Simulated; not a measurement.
# AlP (model cell, started as CsCl type): phonon inputs changed

Wanted: the effect of changed and faulty phonon settings on AlP (model cell, started as CsCl type).

Main program and level: unnamed code; DFT PBE, scalar-relativistic, plane waves, PAW.

The structure was built from a prototype and need not be the compound's stable phase.

### Step 1. The structure

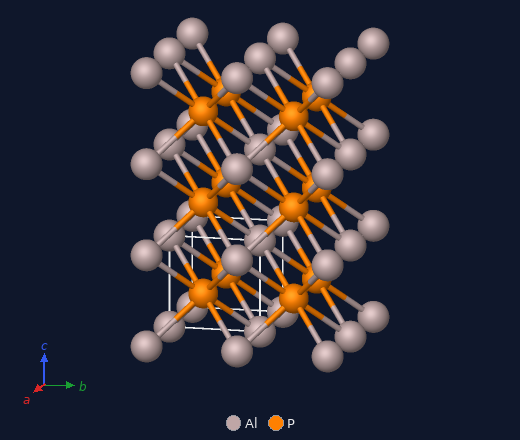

Start, viewed slightly off an axis; aluminium light grey, phosphorus orange. 2×2×3 cells are drawn. Some periodic images of atoms are drawn too.

As a file:

```cif
data_structure
_symmetry_space_group_name_H-M 'Pm-3m'
_symmetry_Int_Tables_number 221
_cell_length_a 3.1210
_cell_length_b 3.1210
_cell_length_c 3.1210
_cell_angle_alpha 90.000
_cell_angle_beta 90.000
_cell_angle_gamma 90.000
_cell_volume 30.40
loop_
_atom_site_label
_atom_site_type_symbol
_atom_site_symmetry_multiplicity
_atom_site_Wyckoff_symbol
_atom_site_fract_x
_atom_site_fract_y
_atom_site_fract_z
_atom_site_occupancy
Al1 Al 1 a 0.00000 0.00000 0.00000 1
P1 P 1 b 0.50000 0.50000 0.50000 1
```

### Step 2. Linear response at the zone centre

The cell comes from relaxations at this level that are not shown. The zone centre comes first: it holds the modes that light can see, as far as symmetry allows. No field response is asked, since the mesh shows no gap.

Contents of input.yaml:

```yaml
crystal:
  lattice:
    - [3.1209647278, 0.0, 0.0]
    - [0.0, 3.1209647278, 0.0]
    - [0.0, 0.0, 3.1209647278]
  atoms:
    - { symbol: Al, position: [0.0, 0.0, 0.0] }
    - { symbol: P, position: [0.5, 0.5, 0.5] }
kpoints:
  mp_grid: { grid: [12, 12, 12] }
hamiltonian:
  xc: pbe
scf:
  occupations: { method: methfessel_paxton, width: 0.15 }
output:
  eigenvalues: true
phonons:
  method: dfpt
```

Command:

```bash
> dft run input.yaml --threads 4 --pin off --max-ram 7168MiB --backend cpu --events-out ev --progress --plain --runs-dir out
```

Numbers of over 12 decimals in the logs are rounded to 6 here.

The program printed:

```text
Engine: dft, aarch64-unknown-linux-gnu
Pseudopotentials: kind: paw
Pseudopotential: Al, paw, valence charge 3, recommended cutoff 420 eV (normal), Al.paw
Pseudopotential: P, paw, valence charge 5, recommended cutoff 420 eV (normal), P.paw
Functional definition: PBE
  parameter kappa = 0.804
  parameter beta = 0.066725
  exchange = pbe_x(kappa = kappa, mu = beta*pi^2/3)
  correlation = pbe_c(beta = beta)
Crystal: 2 atoms, lattice volume = 30.400 Å³
Basis set: ecut = 420 eV, 619 PW (Γ), exchange–correlation on 48×48×48 points (8 copies of the dense FFT grid, shifted against one another)
Bands: 8, of which v1, the nominal top of the filled ones, is band 4 counted from 1 (3 counted from 0)
Symmetry: 48 space group operations
k-points: 196 of 1728 (irreducible under 8 space group operations, time reversal used)
Non-local potential: Al, projectors of the file, l = 0: 2, l = 1: 2, l = 2: 1
Non-local potential: P, projectors of the file, l = 0: 2, l = 1: 2, l = 2: 2
PAW form: soft (Blöchl's): semilocal exchange-correlation on the pseudo side does not see the compensation charge
PAW one-centre angular grid: Al, 110 points (default); XC on 64 Gauss nodes
PAW one-centre angular grid: P, 110 points (default); XC on 64 Gauss nodes
Initial density: superposition of atomic densities (neutral atoms: chi_scale 0, normalization atom), corrected by the library's trained network
Initial wavefunctions: pseudopotential atomic-orbital guess
Functional: x = pbe(κ = 0.804, μ = 0.219515), c = pbe(β = 0.066725)
SCF iter   1: F=—  HF=-1292.949495 eV  |F-HF|=—  |Δ(HF+E_count)|=         —  Δρ=2.94e-3  dr2=4.98e-3  ethr=1.77e-3  ⟨swp⟩=5.2  Hψ=12480  notcnv=0
preconditioner: auto → none  [metal: Δε(μ)=0.016 eV  Ē_g=10.137 eV  σ=0.150 eV  W_gap=0.09  n_scr=6 (ndim 8)  ℏωp=19.0 eV  f_vac=0.000  D(μ)=1.26/eV (n_scr^D=6)  sad-step TF]
SCF iter   2: F=—  HF=-1292.948153 eV  |F-HF|=—  |Δ(HF+E_count)|=   1.34e-3  S|Δr|=    0.00e0  Δρ=1.48e-3  dr2=1.26e-3  ethr=6.23e-5  ⟨swp⟩=1.0  Hψ=3153  notcnv=0
SCF iter   3: F=—  HF=-1292.947803 eV  |F-HF|=—  |Δ(HF+E_count)|=   3.50e-4  S|Δr|=    0.00e0  Δρ=1.85e-4  dr2=1.06e-5  ethr=1.58e-5  ⟨swp⟩=2.2  Hψ=2219  notcnv=0
SCF iter   4: F=—  HF=-1292.947797 eV  |F-HF|=—  |Δ(HF+E_count)|=   6.06e-6  S|Δr|=    0.00e0  Δρ=4.10e-5  dr2=9.44e-7  ethr=1.32e-7  ⟨swp⟩=2.0  Hψ=2303  notcnv=0
SCF iter   5: F=—  HF=-1292.947797 eV  |F-HF|=—  |Δ(HF+E_count)|=   3.92e-7  S|Δr|=    0.00e0  Δρ=4.97e-6  dr2=1.16e-8  ethr=1.18e-8  ⟨swp⟩=2.2  Hψ=2259  notcnv=0
SCF iter   6: F=—  HF=-1292.947797 eV  |F-HF|=—  |Δ(HF+E_count)|=   1.97e-9  S|Δr|=    0.00e0  Δρ=7.09e-7  dr2=2.51e-10  ethr=1.45e-10  ⟨swp⟩=2.1  Hψ=2246  notcnv=0
SCF iter   7: F=-1292.947797 eV  HF=-1292.947797 eV  |F-HF|=1.14e-12  |Δ(HF+E_count)|=  5.62e-11  S|Δr|=    0.00e0  Δρ=5.00e-8  dr2=1.45e-12  ethr=1.00e-12  ⟨swp⟩=7.1  Hψ=8529  notcnv=0
SCF 1 converged in 7 iterations: F = -1292.947797 eV  dr2 = 1.45e-12
  greatest PAW one-centre occupation: 0.820 electrons in one spin orbital (limit 2), on the P atom at site 1 (counted from 0), in its partial waves of l = 0
DFPT response loops at Γ: preconditioner auto → Kerker (q_TF=auto, 2.184 Å⁻¹) (partly filled bands, converged f_vac=0.000); β = 1.00, the filter's whole step (`scf.mixing.beta` (0.50) is not read by the response loops under this deck's `scf.mixing.preconditioner`; to damp them name `kerker` or `kerker_dos`, under which they read `scf.mixing.beta`, and type it under 1.00, their step now; both keys bind the ground state too); Broyden in place of MSR1
SCF converged after 7 iterations
Stability not checked: this state was not tested for a lower state beside it, because cold or Methfessel-Paxton smearing, or corrected tetrahedra, fill the levels in a way that the test cannot read (fill_not_monotonic; see scf.lower_state_search)
Free energy (F): -1292.947797 eV
Harris-Foulkes:  -1292.947797 eV  (|F-HF|=1.14e-12)
Internal energy: -1292.946774 eV  (E = F + TS)
E sigma→0 (E₀):  -1292.947541 eV
Entropy (-TS):   -0.001023 eV (-0.511 meV/atom)
Fermi energy:    9.535147 eV
--- Per-component energies (eV) ---
  E_band       = 31.835490
  E_kinetic    = 93.640889
  E_local      = -24.239133  (includes V_loc(G=0)·N_el)
  E_nonlocal   = 43.697573
  E_hartree    = 10.082048
  E_xc         = -101.692439
  E_vxc        = -90.472730  (∫ρ·V_xc dr)
  E_paw        = -1036.391165  (= ΣΔE_a)
  E_vpaw       = -10.955212  (= ΣTr[D̂ρ^β])
  E_aug_tail   = 0.000001  (compensation charges beyond the density's cutoff)
  E_ewald      = -278.044548
  E_smearing   = -0.001023  (= −TS)
  E_closure    = -0.000000  (closes the sum)
  Σ components = -1292.947797   (vs F -1292.947797, Δ=0.00e0)
--- Band table (eV; the first three rows and the last of 196) ---
  k-point 0: bands = ["-4.6369", "8.7163", "8.7163", "8.7163", "10.5087", "12.3981", "12.3981", "21.3335"]
  k-point 1: bands = ["-4.5425", "7.5373", "8.7925", "8.7925", "10.9712", "12.5020", "13.3498", "20.2089"]
  k-point 2: bands = ["-4.2624", "5.7350", "9.0161", "9.0161", "11.4025", "12.8135", "15.3613", "18.6921"]
  k-point 195: bands = ["1.7856", "5.7034", "5.7034", "5.7034", "8.5530", "8.5530", "8.5530", "10.6227"]
--- Phonons (Γ-DFPT): 2 representative perturbations + reference, on 196 of 1728 k-points (Σ response iterations 6) ---
  k mesh reduced under 8 symmetry operations, with k and −k counted as one. Each operation leaves every solved perturbation unchanged. A smaller set is not used because it would not reduce the number of displacements times k-points to solve
  ASR residual: 2.059e-5 → 0.000e0 eV/Å²; symmetrization residual: 3.661e-7 eV/Å²
  ASR residual per site (eV/Å²): 1.68e-6 2.06e-5
  Γ frequencies (cm⁻¹): 0.00 0.00 0.00 151.81 151.81 151.81
  non-analytic LO–TO correction: not included (Born effective charges unavailable; polar crystals: no LO–TO splitting at Γ)
```

Elapsed: 3 s, on 4 threads of Arm Neoverse V2, shared host; peak memory 0.43 GiB; 10 s of CPU time.

Numbers from this step:

```
volume per atom                                         : 15.20 Å³
gap on the k-mesh                                       : 0 eV
sum-rule residual before enforcement                    : 2.06e-5 eV/Å²
point group                                             : m-3m
highest optical mode at the zone centre (no LO-TO term) : 151.8 cm⁻¹
lowest optical zone-centre mode                         : 151.8 cm⁻¹
```

Patterns of degenerate modes are one choice out of their space. Modes at Γ, with each element's share of the kinetic energy:

| mode | frequency (cm⁻¹) | symmetry | Al % | P % |
| --- | --- | --- | --- | --- |
| 1 | 0.0 | acoustic | 47 | 53 |
| 2 | 0.0 | acoustic | 47 | 53 |
| 3 | 0.0 | acoustic | 47 | 53 |
| 4 | 151.8 | T1u | 53 | 47 |
| 5 | 151.8 | T1u | 53 | 47 |
| 6 | 151.8 | T1u | 53 | 47 |

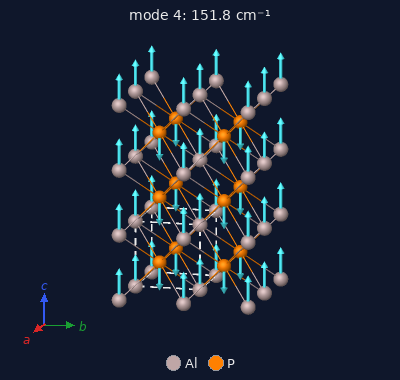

Displacement patterns of mode 4 at Γ; arrows are exaggerated. 2×2×3 cells are drawn. Some periodic images of atoms are drawn too.

Before it was imposed, the acoustic sum rule was missed by 2.1e-5 eV/Å². Small misses are needed for a sound result but don't prove that mesh and cutoff are converged. The lowest optical mode is real, 152 cm⁻¹.

### Step 3. The dispersion

Stability and thermal properties need the whole zone. Linear response on a 4×4×4 q mesh gives force constants as far as a supercell of that size would.

input.yaml: that of step 2 with these lines changed.

```diff
@@ -18 +18,8 @@
   method: dfpt
+  qmesh: [4, 4, 4]
+  temperatures: { t_max: 1000, t_step: 50 }
+  qpath:
+    path:
+      - [[0.0, 0.0, 0.0], [0.0, 0.5, 0.0], [0.5, 0.5, 0.0], [0.0, 0.0, 0.0], [0.5, 0.5, 0.5], [0.0, 0.5, 0.0]]
+      - [[0.5, 0.5, 0.5], [0.5, 0.5, 0.0]]
+    npoints: 10
```

The program printed:

```text
[...]
Crystal: 2 atoms, lattice volume = 30.400 Å³
Basis set: ecut = 420 eV, 619 PW (Γ), exchange–correlation on 48×48×48 points (8 copies of the dense FFT grid, shifted against one another)
Bands: 8, of which v1, the nominal top of the filled ones, is band 4 counted from 1 (3 counted from 0)
Symmetry: 48 space group operations
k-points: 84 of 1728
[...]
SCF iter   1: F=—  HF=-1292.949522 eV  |F-HF|=—  |Δ(HF+E_count)|=         —  Δρ=2.95e-3  dr2=4.98e-3  ethr=1.77e-3  ⟨swp⟩=5.2  Hψ=5371  notcnv=0
[...]
SCF iter   7: F=-1292.947797 eV  HF=-1292.947797 eV  |F-HF|=1.36e-12  |Δ(HF+E_count)|=  6.03e-11  S|Δr|=    0.00e0  Δρ=5.15e-8  dr2=1.53e-12  ethr=1.00e-12  ⟨swp⟩=7.0  Hψ=3658  notcnv=0
SCF 1 converged in 7 iterations: F = -1292.947797 eV  dr2 = 1.53e-12
[...]
iter 1 solved again at ethr=1.13e-7 eV; its pass at ethr=3.10e-3 eV (dr2=9.03e-6 eV) is discarded
SCF iter   1: F=—  HF=-1292.947797 eV  |F-HF|=—  |Δ(HF+E_count)|=         —  Δρ=1.04e-7  dr2=3.01e-12  ethr=1.13e-7  ⟨swp⟩=3.2  Hψ=7400  notcnv=0
eigensolver tolerance schedule: the retry pair's looser diagonalisation over-reported the residual by 3001074.71 of it (diagonalisation noise at an unbounded share of the residual, at the tolerance the schedule requests for it); recorded, not acted on — ethr = c·dr2/N_el stays at c = 1.0e-1
[...]
SCF iter   2: F=—  HF=-1292.947797 eV  |F-HF|=—  |Δ(HF+E_count)|=   7.19e-7  S|Δr|=    0.00e0  Δρ=7.89e-8  dr2=2.60e-12  ethr=1.00e-12  ⟨swp⟩=6.2  Hψ=3352  notcnv=0
SCF iter   3: F=-1292.947797 eV  HF=-1292.947797 eV  |F-HF|=4.55e-13  |Δ(HF+E_count)|=  9.09e-13  S|Δr|=    0.00e0  Δρ=5.16e-8  dr2=9.22e-13  ethr=1.00e-12  ⟨swp⟩=1.0  Hψ=1695  notcnv=0
SCF 2 converged in 3 iterations: F = -1292.947797 eV  dr2 = 9.22e-13
phonons: the bands overlap, so this run is a metal and interpolates without the dipole-dipole term. If the crystal is really an insulator or semiconductor, its LO-TO splitting is missing
NSCF: frozen V_eff on 84 k-points
[...]
DFPT response loops at q = (0, 0, 0) (fractional): preconditioner auto → Kerker (q_TF=auto, 2.184 Å⁻¹) (partly filled bands, converged f_vac=0.000); β = 1.00, the filter's whole step (`scf.mixing.beta` (0.50) is not read by the response loops under this deck's `scf.mixing.preconditioner`; to damp them name `kerker` or `kerker_dos`, under which they read `scf.mixing.beta`, and type it under 1.00, their step now; both keys bind the ground state too); Broyden in place of MSR1
[...]
SCF converged after 7 iterations
[...]
Free energy (F): -1292.947797 eV
[...]
Internal energy: -1292.946774 eV  (E = F + TS)
E sigma→0 (E₀):  -1292.947541 eV
Entropy (-TS):   -0.001023 eV (-0.511 meV/atom)
Fermi energy:    9.535147 eV
[...]
--- Band table (eV; the first three rows and the last of 84) ---
[...]
--- Phonons (Γ-DFPT): 2 representative perturbations + reference (Σ response iterations 6) ---
  ASR residual: 1.880e-5 → 0.000e0 eV/Å²; symmetrization residual: 6.843e-7 eV/Å²
  ASR residual per site (eV/Å²): 1.76e-6 1.88e-5
  Γ frequencies (cm⁻¹): 0.00 0.00 0.00 151.81 151.81 151.81
--- Phonons (arbitrary-q DFPT): 10 irreducible q on the 4×4×4 mesh ---
  q = [0.0000, 0.0000, 0.0000] (star 1, of the zone-centre solve; hermiticity 1.12e-6, symmetrization 2.56e-14): -0.00 0.00 0.00 151.81 151.81 151.81
  q = [0.0000, 0.0000, 0.2500] (star 6, 4 solved perturbations in 1848 linear systems a pass and spin channel, the states on 588 of 1728 k-point pairs; hermiticity 4.11e-7, symmetrization 4.44e-14): -48.50 -48.50 110.77 127.61 127.61 164.88
[...]
q = [0.0000, 0.2500, -0.5000] (star 12, 6 solved perturbations on 588 of 1728 k-point pairs; hermiticity 2.69e-8, symmetrization 2.59e-15): -230.52 -104.91 91.90 117.59 186.25 201.15
[...]
sum rule: each row above includes the acoustic sum rule's correction from the zone centre's row sums; it moved no ω² by more than (0.41 cm⁻¹)²
  mesh force constants: q→R imaginary residual 2.68e-18; ASR residual 1.880e-5 → 0.000e0 eV/Å²; symmetrization residual 1.776e-15 eV/Å²
  interpolated dispersion: 62 rows × 6 modes
  density of states and harmonic sums: on the 20×20×20 q-mesh, interpolated from the force constants of a 4×4×4 supercell (no non-analytic term)
  largest difference from the sums on the solved wave vectors: F 6.78e-2 eV, S 9.27e-5 and C_V 2.49e-5 eV/K
  zero-point energy: 0.039477 eV/cell   skipped modes (ω ≤ 0): 401, of them read as no rigid motion or as one in doubt: 398 (1.492e0 modes/cell left out, lowest -267.64 cm⁻¹)   left out of the sums: 2.49e-1 of the cell's modes: C_V's classical limit lies that fraction below 3 k_B per atom; for a crystal, a wire or a layer, F and S can be off by more, and a phonons.interpolated_qmesh denser along its periods is the remedy for the sampling
```

Run time: 71 s. Hardware: 4 threads; peak memory 0.89 GiB.

Numbers from this step:

```yaml
sum_rule_residual_before_enforcement: 1.88e-5 eV/Å²
lowest_frequency_on_the_path: -267.6 cm⁻¹
highest_frequency_on_the_path_or_at_a_solved_wavevector: 226.6 cm⁻¹
lowest_mode_on_the_q_mesh_acoustic_modes_at_gamma_apart: -267.6 cm⁻¹
```

Frequencies (cm⁻¹) solved at each irreducible wavevector; negative means imaginary. Frequencies by wavevector, by row:

| q in reciprocal lattice units | star | mode 1 | mode 2 | mode 3 | mode 4 | mode 5 | mode 6 |
| --- | --- | --- | --- | --- | --- | --- | --- |
| 0 0 0 | 1 | 0 | 0 | 0 | 151.8 | 151.8 | 151.8 |
| 0 0 0.25 | 6 | -48.5 | -48.5 | 110.8 | 127.6 | 127.6 | 164.9 |
| 0 0 -0.5 | 3 | -136.2 | -136.2 | 124.2 | 124.2 | 176.3 | 206.8 |
| 0 0.25 0.25 | 12 | -73.1 | 48.7 | 85.2 | 109.8 | 178.2 | 188.8 |
| 0 0.25 -0.5 | 12 | -230.5 | -104.9 | 91.9 | 117.6 | 186.2 | 201.2 |
| 0 -0.5 -0.5 | 3 | -267.6 | 65.6 | 120.1 | 120.1 | 220.7 | 220.7 |
| 0.25 0.25 0.25 | 8 | -220.8 | -75.5 | -75.5 | 154.6 | 154.6 | 165.4 |
| 0.25 0.25 -0.5 | 12 | -130.4 | -52.5 | 109 | 170.4 | 184.9 | 215.2 |
| 0.25 -0.5 -0.5 | 6 | -158.8 | 96.2 | 96.2 | 149 | 189.5 | 189.5 |
| -0.5 -0.5 -0.5 | 1 | 222.1 | 222.1 | 222.1 | 226.6 | 226.6 | 226.6 |

Symmetry leaves 10 wavevectors to solve. The lowest mode among them, the acoustic zeros apart, lies at q = (0, -0.5, -0.5) and is imaginary, 267.6i cm⁻¹, so the energy falls along it.

### Step 4. Test: field response on

The change under test: field response on. The response to a static field needs a gap. Against the base run the input also has no q mesh and a cap on SCF iterations.

input.yaml, the sections that differ from step 3:

```yaml
scf:
  occupations: { method: methfessel_paxton, width: 0.15 }
  max_iter: 60
phonons:
  method: dfpt
  dielectric: true
  rigid_motions: translations
# crystal, kpoints, hamiltonian, output: as in step 3
```

The program printed:

```text
Engine: dft, aarch64-unknown-linux-gnu
Pseudopotentials: kind: paw
Pseudopotential: Al, paw, valence charge 3, recommended cutoff 420 eV (normal), Al.paw
Pseudopotential: P, paw, valence charge 5, recommended cutoff 420 eV (normal), P.paw
Functional definition: PBE
  parameter kappa = 0.804
  parameter beta = 0.066725
  exchange = pbe_x(kappa = kappa, mu = beta*pi^2/3)
  correlation = pbe_c(beta = beta)
Crystal: 2 atoms, lattice volume = 30.400 Å³
Basis set: ecut = 420 eV, 619 PW (Γ), exchange–correlation on 48×48×48 points (8 copies of the dense FFT grid, shifted against one another)
Bands: 8, of which v1, the nominal top of the filled ones, is band 4 counted from 1 (3 counted from 0)
Symmetry: 48 space group operations
k-points: 196 of 1728 (irreducible under 8 space group operations, time reversal used)
Non-local potential: Al, projectors of the file, l = 0: 2, l = 1: 2, l = 2: 1
Non-local potential: P, projectors of the file, l = 0: 2, l = 1: 2, l = 2: 2
PAW form: soft (Blöchl's): semilocal exchange-correlation on the pseudo side does not see the compensation charge
PAW one-centre angular grid: Al, 110 points (default); XC on 64 Gauss nodes
PAW one-centre angular grid: P, 110 points (default); XC on 64 Gauss nodes
Initial density: superposition of atomic densities (neutral atoms: chi_scale 0, normalization atom), corrected by the library's trained network
Initial wavefunctions: pseudopotential atomic-orbital guess
Functional: x = pbe(κ = 0.804, μ = 0.219515), c = pbe(β = 0.066725)
SCF iter   1: F=—  HF=-1292.949495 eV  |F-HF|=—  |Δ(HF+E_count)|=         —  Δρ=2.94e-3  dr2=4.98e-3  ethr=1.77e-3  ⟨swp⟩=5.2  Hψ=12480  notcnv=0
preconditioner: auto → none  [metal: Δε(μ)=0.016 eV  Ē_g=10.137 eV  σ=0.150 eV  W_gap=0.09  n_scr=6 (ndim 8)  ℏωp=19.0 eV  f_vac=0.000  D(μ)=1.26/eV (n_scr^D=6)  sad-step TF]
SCF iter   2: F=—  HF=-1292.948153 eV  |F-HF|=—  |Δ(HF+E_count)|=   1.34e-3  S|Δr|=    0.00e0  Δρ=1.48e-3  dr2=1.26e-3  ethr=6.23e-5  ⟨swp⟩=1.0  Hψ=3153  notcnv=0
SCF iter   3: F=—  HF=-1292.947803 eV  |F-HF|=—  |Δ(HF+E_count)|=   3.50e-4  S|Δr|=    0.00e0  Δρ=1.85e-4  dr2=1.06e-5  ethr=1.58e-5  ⟨swp⟩=2.2  Hψ=2219  notcnv=0
SCF iter   4: F=—  HF=-1292.947797 eV  |F-HF|=—  |Δ(HF+E_count)|=   6.06e-6  S|Δr|=    0.00e0  Δρ=4.10e-5  dr2=9.44e-7  ethr=1.32e-7  ⟨swp⟩=2.0  Hψ=2303  notcnv=0
SCF iter   5: F=—  HF=-1292.947797 eV  |F-HF|=—  |Δ(HF+E_count)|=   3.92e-7  S|Δr|=    0.00e0  Δρ=4.97e-6  dr2=1.16e-8  ethr=1.18e-8  ⟨swp⟩=2.2  Hψ=2259  notcnv=0
SCF iter   6: F=—  HF=-1292.947797 eV  |F-HF|=—  |Δ(HF+E_count)|=   1.97e-9  S|Δr|=    0.00e0  Δρ=7.09e-7  dr2=2.51e-10  ethr=1.45e-10  ⟨swp⟩=2.1  Hψ=2246  notcnv=0
SCF iter   7: F=-1292.947797 eV  HF=-1292.947797 eV  |F-HF|=1.14e-12  |Δ(HF+E_count)|=  5.62e-11  S|Δr|=    0.00e0  Δρ=5.00e-8  dr2=1.45e-12  ethr=1.25e-12  ⟨swp⟩=7.1  Hψ=8529  notcnv=0
SCF 1 converged in 7 iterations: F = -1292.947797 eV  dr2 = 1.45e-12
[...]
Step failed. What follows is not a result of the run: it is the report of the last solve that finished, which converged after 7 SCF iterations.
Free energy (F): -1292.947797 eV
Harris-Foulkes:  -1292.947797 eV  (|F-HF|=1.14e-12)
Internal energy: -1292.946774 eV  (E = F + TS)
E sigma→0 (E₀):  -1292.947541 eV
Entropy (-TS):   -0.001023 eV (-0.511 meV/atom)
Fermi energy:    9.535147 eV
--- Per-component energies (eV) ---
  E_band       = 31.835490
  E_kinetic    = 93.640889
  E_local      = -24.239133  (includes V_loc(G=0)·N_el)
  E_nonlocal   = 43.697573
  E_hartree    = 10.082048
  E_xc         = -101.692439
  E_vxc        = -90.472730  (∫ρ·V_xc dr)
  E_paw        = -1036.391165  (= ΣΔE_a)
  E_vpaw       = -10.955212  (= ΣTr[D̂ρ^β])
  E_aug_tail   = 0.000001  (compensation charges beyond the density's cutoff)
  E_ewald      = -278.044548
  E_smearing   = -0.001023  (= −TS)
  E_closure    = -0.000000  (closes the sum)
  Σ components = -1292.947797   (vs F -1292.947797, Δ=0.00e0)
--- Band table (eV; the first three rows and the last of 196) ---
  k-point 0: bands = ["-4.6369", "8.7163", "8.7163", "8.7163", "10.5087", "12.3981", "12.3981", "21.3335"]
  k-point 1: bands = ["-4.5425", "7.5373", "8.7925", "8.7925", "10.9712", "12.5020", "13.3498", "20.2089"]
  k-point 2: bands = ["-4.2624", "5.7350", "9.0161", "9.0161", "11.4025", "12.8135", "15.3613", "18.6921"]
  k-point 195: bands = ["1.7856", "5.7034", "5.7034", "5.7034", "8.5530", "8.5530", "8.5530", "10.6227"]
End of that report.
Error: Γ-DFPT ε∞ and Z* are undefined for a ground state with partly filled bands, as here, since free carriers in a crystal screen a static homogeneous field. In a gapped crystal the cause is smearing tails, as with the default Fermi–Dirac width of 0.1 eV at gaps under some 2 eV. If the crystal has a gap, set `scf.occupations.method: fixed`, or, in a phonon run without `phonons.dynamical_quadrupoles`, leave `phonons [...]
```

Elapsed: 1 s, on 4 threads; peak memory 0.33 GiB.

The run ended with an error after its SCF cycle had converged; no result of it is taken.

The fault put into the input: a field response asked of a metal.

[end of part 1 of 2]

[Logs are printed without paths, hosts, clocks, repeated set-up lines and the standing remarks that a program may print on its own settings, such as how far it seeks lower states.]

[Hosts, paths, dates, database ids (printed as entryN), source tags and the programs' standing remarks are cut or masked in the printed files.]
